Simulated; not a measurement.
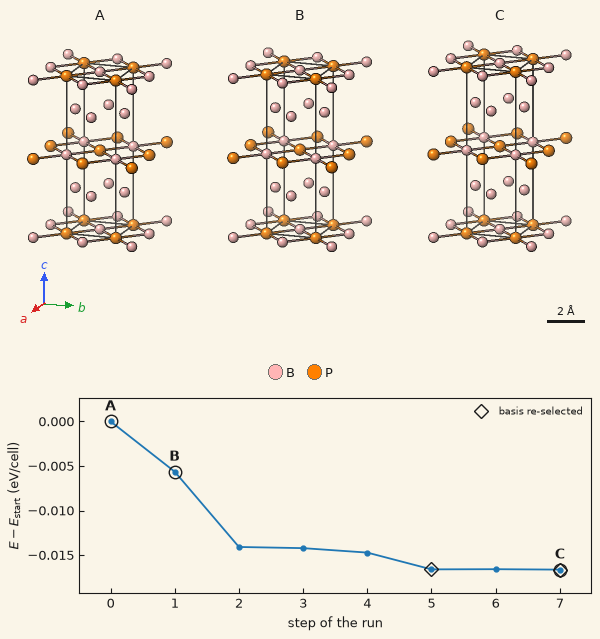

Frames of a relaxation of crystalline B3P (built on the TiAl3 (D0_22)_139 type), marked on the history of the run. Style: ball-and-stick. Shown: the conventional cell (2 times the calculation's cell), slightly off an axis. Lengths and directions refer to the drawn axes.

Case: TiAl3 (D0_22) type (I4/mmm, No. 139).

Level of theory: DFT PBE, scalar-relativistic, plane waves, PAW. Set-up: plane-wave cutoff 420 eV; k-point mesh 22 × 22 × 22; occupations gaussian; smearing width 0.1 eV; no spin polarisation; cell and atoms relaxed; force threshold 0.01 eV/Å; at most 80 steps.

**What happens along the run?**

No atom moves by more than 0.005 Å relative to the cell. The volume changes by +3.8 %, with a = b 2.830 → 2.809 Å (−0.8 %), c 8.827 → 9.306 Å (+5.4 %). Some distances before and after: B–P 2.001 → 1.986 Å. The space group stays I4/mmm (No. 139). After 5 accepted moves (7 points after the start) the energy has fallen by 16.6 meV per cell of the calculation. All forces vanish by symmetry, so only the cell relaxes. The pressure goes from −0.07 to 0.01 GPa. At 2 points the geometry stayed and the basis and grid were re-selected for the new cell (energy shift of 1.9 meV per cell of the calculation at most each time). Energy changes below include the shifts from bases selected anew. From step 0 to 1: volume +0.7 %, energy −5.6 meV per cell of the calculation. From step 1 to 7: volume +3.1 %, energy −11.0 meV per cell of the calculation.

```json
{"step": "0", "E − E(0), meV/atom": "0.00", "pressure, GPa": "-0.07", "volume, Å³/atom": "8.837", "note": ""}
{"step": "1", "E − E(0), meV/atom": "-1.41", "pressure, GPa": "-0.07", "volume, Å³/atom": "8.899", "note": ""}
{"step": "2", "E − E(0), meV/atom": "-3.52", "pressure, GPa": "0.45", "volume, Å³/atom": "9.183", "note": ""}
{"step": "3", "E − E(0), meV/atom": "-3.55", "pressure, GPa": "-0.71", "volume, Å³/atom": "9.195", "note": ""}
{"step": "4", "E − E(0), meV/atom": "-3.68", "pressure, GPa": "-0.02", "volume, Å³/atom": "9.163", "note": ""}
{"step": "5", "E − E(0), meV/atom": "-4.15", "pressure, GPa": "0.04", "volume, Å³/atom": "9.163", "note": "same geometry, new basis"}
{"step": "6", "E − E(0), meV/atom": "-4.15", "pressure, GPa": "0.01", "volume, Å³/atom": "9.176", "note": ""}
{"step": "7", "E − E(0), meV/atom": "-4.16", "pressure, GPa": "0.01", "volume, Å³/atom": "9.176", "note": "same geometry, new basis"}
```

Run time: the PBE cell relaxation behind this (4 atoms in its input) needed 1.8 min of wall time on one thread of Intel Xeon 6975P-C (Granite Rapids), with a peak memory of 0.71 GiB. The command was `dft run input.yaml --threads 1 --pin off --max-ram 2560MiB --backend cpu --events-out ev --progress --plain --runs-dir out`. The host was shared, and the program was a development build.
